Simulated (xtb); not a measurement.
**C$_{2}$H$_{8}$NSb: geometry relaxation (part 2 of 4)**

Continued. System: C$_{2}$H$_{8}$NSb. Method: GFN0-xTB (xtb 6.7.1). 

Geometry of the input (Å):
```
N  -0.3970  1.8908  -0.2488
C  -0.3505  0.4511  -0.2605
C  0.8083  -0.0587  0.4875
Sb 1.0124  -2.2068  0.3954
H  -1.2581  2.1887  -0.8233
H  -0.6677  2.2319  0.6737
H  -0.2562  0.1671  -1.3350
H  -1.2471  -0.0456  0.0585
H  1.7570  0.4051  0.0841
H  0.7920  0.0845  1.4846
H  0.6356  -2.3105  -1.2934
H  -0.6137  -2.5226  0.7390
```

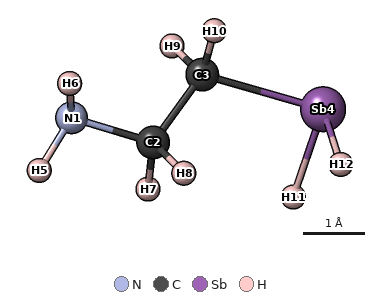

The starting structure (ball-and-stick view, seen at a tilt; atoms are numbered from 1 in the order of the input). Sticks mark near contacts.

Output, continued:
```
........................................................................
.............................. CYCLE   12 ..............................
........................................................................
     Diagonalization            ...        0 min,  0.000 sec
 * total energy  :   -14.2351014 Eh     change       -0.2487016E-04 Eh
   gradient norm :     0.0020729 Eh/α   predicted    -0.2282942E-04 (  -8.21%)
   displ. norm   :     0.0230374 α      lambda       -0.1063629E-04
   maximum displ.:     0.0174596 α      in ANC's #3, #6, #9, ...

........................................................................
.............................. CYCLE   13 ..............................
........................................................................
     Diagonalization            ...        0 min,  0.000 sec
 * total energy  :   -14.2351062 Eh     change       -0.4755446E-05 Eh
   gradient norm :     0.0010281 Eh/α   predicted    -0.5319599E-05 (  11.86%)
   displ. norm   :     0.0560775 α      lambda       -0.6883991E-05
   maximum displ.:     0.0429035 α      in ANC's #7, #1, #8, ...

........................................................................
.............................. CYCLE   14 ..............................
........................................................................
     Diagonalization            ...        0 min,  0.000 sec
 * total energy  :   -14.2351105 Eh     change       -0.4391411E-05 Eh
   gradient norm :     0.0013330 Eh/α   predicted    -0.3446903E-05 ( -21.51%)
   displ. norm   :     0.0131571 α      lambda       -0.2799801E-05
   maximum displ.:     0.0065473 α      in ANC's #1, #3, #5, ...

........................................................................
.............................. CYCLE   15 ..............................
........................................................................
     Diagonalization            ...        0 min,  0.000 sec
 * total energy  :   -14.2351128 Eh     change       -0.2246397E-05 Eh
   gradient norm :     0.0003913 Eh/α   predicted    -0.1399548E-05 ( -37.70%)
   displ. norm   :     0.0155824 α      lambda       -0.9517944E-06
   maximum displ.:     0.0117667 α      in ANC's #1, #2, #5, ...

........................................................................
.............................. CYCLE   16 ..............................
........................................................................
     Diagonalization            ...        0 min,  0.000 sec
 * total energy  :   -14.2351139 Eh     change       -0.1091659E-05 Eh
   gradient norm :     0.0002764 Eh/α   predicted    -0.4740570E-06 ( -56.57%)
   displ. norm   :     0.0391450 α      lambda       -0.1755942E-05
   maximum displ.:     0.0314372 α      in ANC's #1, #2, #5, ...

........................................................................
.............................. CYCLE   17 ..............................
........................................................................
     Diagonalization            ...        0 min,  0.000 sec
 * total energy  :   -14.2351160 Eh     change       -0.2092399E-05 Eh
   gradient norm :     0.0004652 Eh/α   predicted    -0.8779371E-06 ( -58.04%)
   displ. norm   :     0.0396435 α      lambda       -0.1640425E-05
   maximum displ.:     0.0309192 α      in ANC's #1, #2, #5, ...

........................................................................
.............................. CYCLE   18 ..............................
........................................................................
     Diagonalization            ...        0 min,  0.000 sec
 * total energy  :   -14.2351180 Eh     change       -0.2058503E-05 Eh
   gradient norm :     0.0004977 Eh/α   predicted    -0.8203944E-06 ( -60.15%)
   displ. norm   :     0.0483920 α      lambda       -0.1962741E-05
   maximum displ.:     0.0401018 α      in ANC's #1, #2, #5, ...

........................................................................
.............................. CYCLE   19 ..............................
........................................................................
     Diagonalization            ...        0 min,  0.000 sec
 * total energy  :   -14.2351205 Eh     change       -0.2423100E-05 Eh
   gradient norm :     0.0003696 Eh/α   predicted    -0.9839170E-06 ( -59.39%)
   displ. norm   :     0.0480950 α      lambda       -0.1609461E-05
   maximum displ.:     0.0402205 α      in ANC's #1, #2, #5, ...

........................................................................
.............................. CYCLE   20 ..............................
........................................................................
     Diagonalization            ...        0 min,  0.000 sec
 * total energy  :   -14.2351223 Eh     change       -0.1835544E-05 Eh
   gradient norm :     0.0001791 Eh/α   predicted    -0.8041806E-06 ( -56.19%)
   displ. norm   :     0.0360401 α      lambda       -0.8615614E-06
   maximum displ.:     0.0317910 α      in ANC's #1, #2, #5, ...
 * RMSD in coord.:     0.2245984 α      energy gain  -0.1571096E-01 Eh

generating ANC from exact Hessian ...
Using Lindh-Hessian (1995)
 Shifting diagonal of input Hessian by    9.2069777554199695E-003
 Lowest  eigenvalues of input Hessian
    0.000000    0.000000    0.000000    0.000000    0.000000    0.000000
    0.010000    0.010650    0.010847    0.011212    0.011980    0.013377
    0.023003    0.027576    0.031265    0.054217    0.060577    0.069299
 Highest eigenvalues
    0.912226    1.025618    1.151960    1.192955    1.388009    1.473387

........................................................................
.............................. CYCLE   21 ..............................
........................................................................
     Diagonalization            ...        0 min,  0.000 sec
 * total energy  :   -14.2351232 Eh     change       -0.9330450E-06 Eh
   gradient norm :     0.0001726 Eh/α   predicted     0.0000000E+00 (-100.00%)
   displ. norm   :     0.0058613 α      lambda       -0.2943827E-06
   maximum displ.:     0.0044855 α      in ANC's #1, #2, #9, ...

........................................................................
.............................. CYCLE   22 ..............................
........................................................................
     Diagonalization            ...        0 min,  0.000 sec
 * total energy  :   -14.2351234 Eh     change       -0.1404453E-06 Eh
   gradient norm :     0.0001403 Eh/α   predicted    -0.1478712E-06 (   5.29%)
   displ. norm   :     0.0069207 α      lambda       -0.2757667E-06
   maximum displ.:     0.0049230 α      in ANC's #1, #5, #6, ...

........................................................................
.............................. CYCLE   23 ..............................
........................................................................
     Diagonalization            ...        0 min,  0.000 sec
 * total energy  :   -14.2351236 Eh     change       -0.2067564E-06 Eh
   gradient norm :     0.0002238 Eh/α   predicted    -0.1394437E-06 ( -32.56%)
   displ. norm   :     0.0075316 α      lambda       -0.2851501E-06
   maximum displ.:     0.0058190 α      in ANC's #1, #5, #2, ...

........................................................................
.............................. CYCLE   24 ..............................
........................................................................
     Diagonalization            ...        0 min,  0.000 sec
 * total energy  :   -14.2351237 Eh     change       -0.1203123E-06 Eh
   gradient norm :     0.0002329 Eh/α   predicted    -0.1423754E-06 (  18.34%)
   displ. norm   :     0.0080577 α      lambda       -0.3358568E-06
   maximum displ.:     0.0055188 α      in ANC's #1, #6, #2, ...

........................................................................
.............................. CYCLE   25 ..............................
........................................................................
     Diagonalization            ...        0 min,  0.000 sec
 * total energy  :   -14.2351236 Eh     change        0.8583202E-07 Eh
   gradient norm :     0.0002723 Eh/α   predicted    -0.1696098E-06 (-297.61%)
   displ. norm   :     0.0036223 α      lambda       -0.4599216E-06
   maximum displ.:     0.0029618 α      in ANC's #6, #1, #19, ...

........................................................................
.............................. CYCLE   26 ..............................
........................................................................
     Diagonalization            ...        0 min,  0.000 sec
 * total energy  :   -14.2351240 Eh     change       -0.3549197E-06 Eh
   gradient norm :     0.0001016 Eh/α   predicted    -0.2312652E-06 ( -34.84%)
   displ. norm   :     0.0034579 α      lambda       -0.6298688E-07
   maximum displ.:     0.0031984 α      in ANC's #1, #5, #8, ...

........................................................................
.............................. CYCLE   27 ..............................
........................................................................
     Diagonalization            ...        0 min,  0.000 sec
 * total energy  :   -14.2351240 Eh     change       -0.6799458E-07 Eh
   gradient norm :     0.0000324 Eh/α   predicted    -0.3243061E-07 ( -52.30%)
   displ. norm   :     0.0029666 α      lambda       -0.3646658E-07
   maximum displ.:     0.0029022 α      in ANC's #1, #4, #8, ...

........................................................................
.............................. CYCLE   28 ..............................
........................................................................
     Diagonalization            ...        0 min,  0.000 sec
 * total energy  :   -14.2351241 Eh     change       -0.4802173E-07 Eh
   gradient norm :     0.0000447 Eh/α   predicted    -0.1784216E-07 ( -62.85%)
   displ. norm   :     0.0028995 α      lambda       -0.3678635E-07
   maximum displ.:     0.0026454 α      in ANC's #1, #2, #7, ...

   *** GEOMETRY OPTIMIZATION CONVERGED AFTER 28 ITERATIONS ***

------------------------------------------------------------------------
 total energy gain   :        -0.0157128 Eh       -9.8599 kcal/mol
 total RMSD          :         0.2263685 a0        0.1198 Å
 total power (kW/mol):        -1.4733507 (step) -460.5485 (real)
------------------------------------------------------------------------

 ANCopt (total)                0 d,  0 h,  0 min,  0.090 sec
 optimizer setup                ...        0 min,  0.000 sec (  0.061%)
 model hessian                  ...        0 min,  0.002 sec (  2.729%)
 ANC generation                 ...        0 min,  0.001 sec (  0.565%)
 coordinate transformation      ...        0 min,  0.000 sec (  0.119%)
 single point calculation       ...        0 min,  0.082 sec ( 91.537%)
 optimization log               ...        0 min,  0.002 sec (  1.713%)
 hessian update                 ...        0 min,  0.000 sec (  0.155%)
 rational function              ...        0 min,  0.002 sec (  2.086%)

================
 final structure:
================
$coord
       -0.84901830894182        3.50711116894387       -0.53034312728905      n
       -0.75707067007949        0.76613839850975       -0.61174191681223      c
        1.52302083524371       -0.17128062147213        0.83432118367834      c
        2.01536998464038       -4.26512449720178        0.79557676838990      sb
       -2.44464537104574        4.20271592739038       -1.32477046665114      h
       -0.71433364385059        4.13722854965306        1.27205332402336      h
       -0.62520473617689        0.19941478196788       -2.58715930911921      h
       -2.46887206623506       -0.07016478355406        0.19073338944301      h
        3.21636867351660        0.70454398192122        0.05565090059615      h
        1.36278090101792        0.44756393773651        2.79303502291345      h
        1.26491346805583       -4.31100939917364       -2.31863632706641      h
       -1.11739589457475       -4.62755724675497        1.35935758159217      h
$end

 Bond Distances (Angstroems)
 ---------------------------
N1-C2=1.4519         N1-H5=1.0125         N1-H6=1.0129         C2-N1=1.4519         C2-C3=1.5124         C2-H7=1.0898
C2-H8=1.0940         C3-C2=1.5124         C3-Sb4=2.1821        C3-H9=1.0897         C3-H10=1.0903        Sb4-C3=2.1821
Sb4-H11=1.6953       Sb4-H12=1.6953       H5-N1=1.0125         H6-N1=1.0129         H7-C2=1.0898         H8-C2=1.0940
H9-C3=1.0897         H10-C3=1.0903        H11-Sb4=1.6953       H12-Sb4=1.6953
 C  H  Rav=1.0909 sigma=0.0018  Rmin=1.0897  Rmax=1.0940     4
 C  C  Rav=1.5124 sigma=0.0000  Rmin=1.5124  Rmax=1.5124     1
 N  H  Rav=1.0127 sigma=0.0002  Rmin=1.0125  Rmax=1.0129     2
 N  C  Rav=1.4519 sigma=0.0000  Rmin=1.4519  Rmax=1.4519     1
 Sb H  Rav=1.6953 sigma=0.0000  Rmin=1.6953  Rmax=1.6953     2
 Sb C  Rav=2.1821 sigma=0.0000  Rmin=2.1821  Rmax=2.1821     1

 selected bond angles (degree)
 --------------------
H5-N1-C2=112.26                H6-N1-C2=110.76                H6-N1-H5=109.27                C3-C2-N1=109.84
H7-C2-N1=107.79                H7-C2-C3=110.12                H8-C2-N1=111.40                H8-C2-C3=109.36
H8-C2-H7=108.30                Sb4-C3-C2=114.59               H9-C3-C2=108.98                H9-C3-Sb4=108.69
H10-C3-C2=108.69               H10-C3-Sb4=108.45              H10-C3-H9=107.20               H11-Sb4-C3= 89.74
H12-Sb4-C3= 89.65              H12-Sb4-H11= 86.58

 selected dihedral angles (degree)
 ---------------------------------
C3-C2-N1-H5=185.84            C3-C2-N1-H6=308.28            H7-C2-N1-H5= 65.85            H7-C2-N1-H6=188.29
H8-C2-N1-H5=307.16            H8-C2-N1-H6= 69.60            Sb4-C3-C2-N1=181.91           Sb4-C3-C2-H7=300.47
Sb4-C3-C2-H8= 59.37           H9-C3-C2-N1=303.93            H9-C3-C2-H7= 62.49            H9-C3-C2-H8=181.38
H10-C3-C2-N1= 60.44           H10-C3-C2-H7=179.00           H10-C3-C2-H8=297.90           H11-Sb4-C3-C2= 42.34
H11-Sb4-C3-H9=280.18          H11-Sb4-C3-H10=163.95         H12-Sb4-C3-C2=315.76          H12-Sb4-C3-H9=193.59
H12-Sb4-C3-H10= 77.37
           -------------------------------------------------
          |                Final Singlepoint                |
           -------------------------------------------------
```

The xtb run behind this (12 atoms in its input) took 0.14 s of wall time on one thread of Intel Xeon at 2.7 GHz. Command: `xtb coord --opt extreme --gfn 0 -P 1 > coord.out`. The host was shared with other jobs.
